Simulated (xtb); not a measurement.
# C4H3PSe (SMILES C#C[PH](=[Se])C#C): GFN1-xTB

Aim: the energy change on altering one bond length of C4H3PSe at GFN1-xTB, from 2 runs. 

Program for the calculation: xtb 6.7.1.

13 further runs of the same task are left out: 13 set aside as unsound or not needed.

## (1) The molecule

C4H3PSe has 9 atoms, charge 0, and is taken as a singlet. SMILES: `C#C[PH](=[Se])C#C`. The shape comes from GFN2-xTB, which is rough for such elements, and wasn't checked as a minimum.

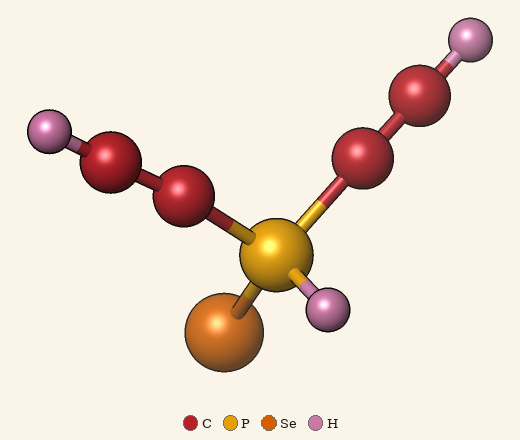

Viewed from a chosen angle; carbon red, phosphorus amber, selenium orange, hydrogen pink.

## (2) Energy and forces at GFN1-xTB

Contents of .CHRG:

```
0
```

Contents of .UHF:

```
0
```

Contents of coord:

```
$coord
      0.160437747981     -4.583209461839     -1.306348772693  c
      0.595660571743     -2.377010903122     -0.973983741893  c
      1.105376399339      0.914362882661     -1.029598381741  p
      0.318645619134      2.688626741073     -4.440761906564  se
     -0.604901332493      2.026296631652      1.603508205790  c
     -1.938178702461      3.007518024603      3.161020477707  c
     -0.175385481627     -6.533274541624     -1.497381186631  h
      3.586719081801      1.057528533863     -0.124287287217  h
     -3.048355006156      3.799143195470      4.607794798720  h
$end
```

On the command line:

```sh
$ xtb coord --json --grad --gfn 1 | tee run.log
```

The program printed, shortened:

```text
* xtb version 6.7.1
[...]
          :  # basis functions                  42          :
[...]
          :  # electrons                        30          :
[...]
          :  Hamiltonian                  GFN1-xTB          :
[...]
          :  net charge                          0          :
          :  unpaired electrons                  0          :
[...]
   *** convergence criteria satisfied after 14 iterations ***
[...]
         ::                     SUMMARY                     ::
         :::::::::::::::::::::::::::::::::::::::::::::::::::::
         :: total energy             -15.927963050496 Eh    ::
         :: gradient norm              0.036914353468 Eh/a0 ::
         :: HOMO-LUMO gap              3.319724021070 eV    ::
         ::.................................................::
         :: SCC energy               -16.237681030762 Eh    ::
         :: -> electrostatic           0.002599933047 Eh    ::
         :: repulsion energy           0.314199360162 Eh    ::
         :: dispersion energy         -0.004481379896 Eh    ::
         :: halogen bond corr.         0.000000000000 Eh    ::
         :: add. restraining           0.000000000000 Eh    ::
         :: total charge              -0.000000000000 e     ::
         :::::::::::::::::::::::::::::::::::::::::::::::::::::
[...]
        15        2.0000           -0.3752825             -10.2120 (HOMO)
        16                         -0.2532849              -6.8922 (LUMO)
[...]
     #   Z sym  total        # sym  WBO       # sym  WBO       # sym  WBO
 ---------------------------------------------------------------------------
     1   6 c    3.985 --     2 c    2.855     7 h    0.979
     2   6 c    3.973 --     1 c    2.855     3 p    0.987
     3  15 p    4.685 --     4 se   1.706     2 c    0.987     5 c    0.987
                             8 h    0.860
     4  34 se   1.998 --     3 p    1.706
     5   6 c    3.973 --     6 c    2.855     3 p    0.987
     6   6 c    3.985 --     5 c    2.855     9 h    0.979
     7   1 h    0.993 --     1 c    0.979
     8   1 h    0.999 --     3 p    0.860
     9   1 h    0.993 --     6 c    0.979
 ---------------------------------------------------------------------------
[...]
          | TOTAL ENERGY              -15.927963050496 Eh   |
          | GRADIENT NORM               0.036914353468 Eh/α |
          | HOMO-LUMO GAP               3.319724021070 eV   |
           -------------------------------------------------
[...]
```

Standard error:

```text
normal termination of xtb
```

Wall time 0.08 s (1 thread of AMD EPYC, shared host).

## (3) The distorted shape at the same level

Contents of mol.xyz:

```xyz
9

C      0.17300    -2.48815    -0.80611
C      0.40331    -1.32068    -0.63023
P      0.67304     0.42104    -0.65966
Se     0.25672     1.35994    -2.46477
C     -0.23200     1.00945     0.73372
C     -0.93754     1.52869     1.55792
H     -0.00471    -3.52008    -0.90720
H      1.98611     0.49680    -0.18059
H     -1.61312     2.01042     2.43834
```

On the command line:

```sh
$ xtb --gfn 1 --grad --parallel 1 -- mol.xyz > out.txt
```

The program printed, shortened:

```text
* xtb version 6.7.1
[...]
          :  # basis functions                  42          :
[...]
          :  # electrons                        30          :
[...]
          :  Hamiltonian                  GFN1-xTB          :
[...]
          :  net charge                          0          :
          :  unpaired electrons                  0          :
[...]
   *** convergence criteria satisfied after 13 iterations ***
[...]
         ::                     SUMMARY                     ::
         :::::::::::::::::::::::::::::::::::::::::::::::::::::
         :: total energy             -15.916402292466 Eh    ::
         :: gradient norm              0.109269593360 Eh/a0 ::
         :: HOMO-LUMO gap              3.329628465731 eV    ::
         ::.................................................::
         :: SCC energy               -16.210349652199 Eh    ::
         :: -> electrostatic           0.002599539122 Eh    ::
         :: repulsion energy           0.298411922579 Eh    ::
         :: dispersion energy         -0.004464562847 Eh    ::
         :: halogen bond corr.         0.000000000000 Eh    ::
         :: add. restraining           0.000000000000 Eh    ::
         :: total charge               0.000000000000 e     ::
         :::::::::::::::::::::::::::::::::::::::::::::::::::::
[...]
        15        2.0000           -0.3753361             -10.2134 (HOMO)
        16                         -0.2529745              -6.8838 (LUMO)
[...]
          | TOTAL ENERGY              -15.916402292466 Eh   |
          | GRADIENT NORM               0.109269593360 Eh/α |
          | HOMO-LUMO GAP               3.329628465731 eV   |
           -------------------------------------------------
[...]
```

Standard error:

```text
normal termination of xtb
```

Run time: 0.11 s. Hardware: 1 thread of AMD EPYC, shared host.

## (4) Summary of results

At GFN1-xTB:

```
                                                         quantity          value
                                        first shape: total energy   -15.92796 Eh
                                       first shape: dipole moment         3.10 D
                                         first shape: HOMO energy      -10.21 eV
                                         first shape: LUMO energy       -6.89 eV
                                       first shape: HOMO–LUMO gap        3.32 eV
                                   first shape: dispersion energy  -11.77 kJ/mol
                            first shape: largest force on an atom     1.429 eV/Å
                                    distorted shape: total energy   -15.91640 Eh
                                   distorted shape: dipole moment         3.11 D
                                     distorted shape: HOMO energy      -10.21 eV
                                     distorted shape: LUMO energy       -6.88 eV
                                   distorted shape: HOMO–LUMO gap        3.33 eV
                               distorted shape: dispersion energy  -11.72 kJ/mol
                        distorted shape: largest force on an atom     3.856 eV/Å
energy change with the C6–H9 bond stretched from 1.052 to 1.210 Å       0.315 eV
```

In words: With the C6–H9 bond stretched from 1.052 to 1.210 Å the energy rises by 0.31 eV (7.3 kcal/mol). The first shape isn't relaxed at this level, so the change isn't measured from a minimum. The largest force (first shape) is 1.43 eV/Å: the shape isn't a stationary point for this species at this level. Mulliken charges (first shape) run from -0.10 on Se4 to +0.12 on P3.
